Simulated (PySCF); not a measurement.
## Electronic structure of C₄H₈O₂Si (SMILES C=C[C@H]1CO[SiH2]O1) in real space

| atom | x (Å) | y (Å) | z (Å) |
| --- | --- | --- | --- |
| C | -2.5357 | -0.3576 | -0.2992 |
| C | -1.3021 | -0.0197 | -0.6207 |
| C | -0.1607 | 0.0381 | 0.3482 |
| C | 0.8994 | -1.0415 | -0.0037 |
| O | 1.9273 | -0.4259 | -0.7187 |
| Si | 1.8828 | 1.2085 | -0.5767 |
| O | 0.4850 | 1.2825 | 0.2722 |
| H | -3.3240 | -0.3998 | -1.0311 |
| H | -2.8071 | -0.6088 | 0.7131 |
| H | -1.0322 | 0.2448 | -1.6340 |
| H | -0.5232 | -0.0944 | 1.3736 |
| H | 1.3110 | -1.4844 | 0.9095 |
| H | 0.4619 | -1.8332 | -0.6186 |
| H | 1.7700 | 1.7728 | -1.9119 |
| H | 2.9433 | 1.7264 | 0.2704 |

Geometry: GFN2-xTB.

Computed with PBE0/def2-SVPD, SCF density, gas phase in PySCF.

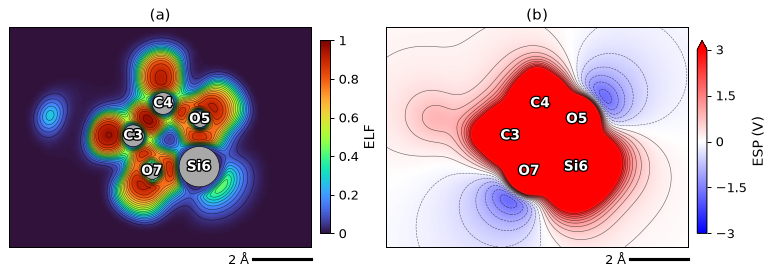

Figure 1. (a) ELF; (b) molecular electrostatic potential on the plane of atoms O5, Si6 and O7. Grey discs cover the atomic cores in the ELF map.

### Describe what can be read from this map.

The section cuts through C, O and Si sites. C–O (1.40 Å): the ELF peaks at about 0.90 between the atoms (a shared but strongly polarised pair). Si–O (1.64 Å): the ELF peaks at about 0.90 between the atoms: a shared but strongly polarised pair. The ELF also peaks beside O7 and O5, away from the bonds: lone-pair regions. In this plane, outside the dense part of the molecule, the potential is most negative (−1.7 V) near O7.

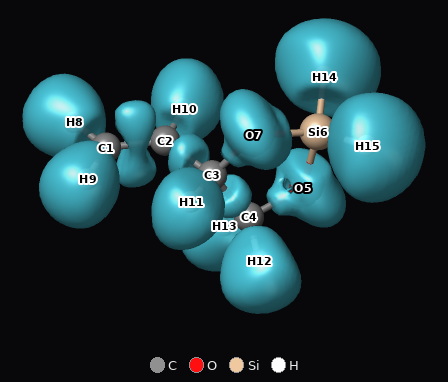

Figure 2. Isosurface of the electron localisation function at 0.75 (cyan), seen across its widest extent. Core shells and regions of very low density are left out.

### Describe the localisation domains.

The surface consists of three regions between bonded C–C atoms (shared pairs), eight regions around hydrogen nuclei and two regions on O in which the atom's valence shell and bonds are merged. Profiles from the grid: C–C (1.32 Å): the ELF peaks at about 0.90 between the atoms (a short, multiple covalent bond).

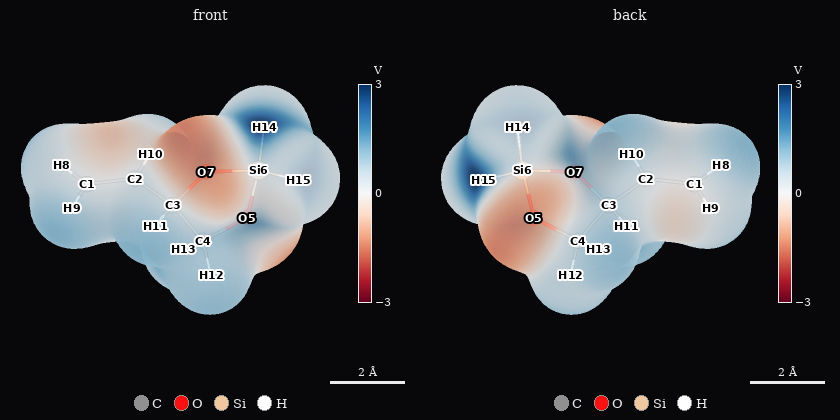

Figure 3. The electrostatic potential painted on the density surface at 0.004 e/bohr³, seen from the front and from behind; red is negative and blue positive.

### Describe the electrostatic potential map.

The most negative region (about −1.5 V) lies over O5 and O7, the most positive (about +2.9 V) over Si6.

### How polar is the molecule by this calculation?

Its dipole moment is 0.80 D.

Timing: the TDDFT PBE0/def2-SVPD run behind this (15 atoms in its input) needed 26 s of wall time on one thread of Intel Xeon 6975P-C, with a peak memory of 0.88 GiB. The host was shared, so the time is rough.
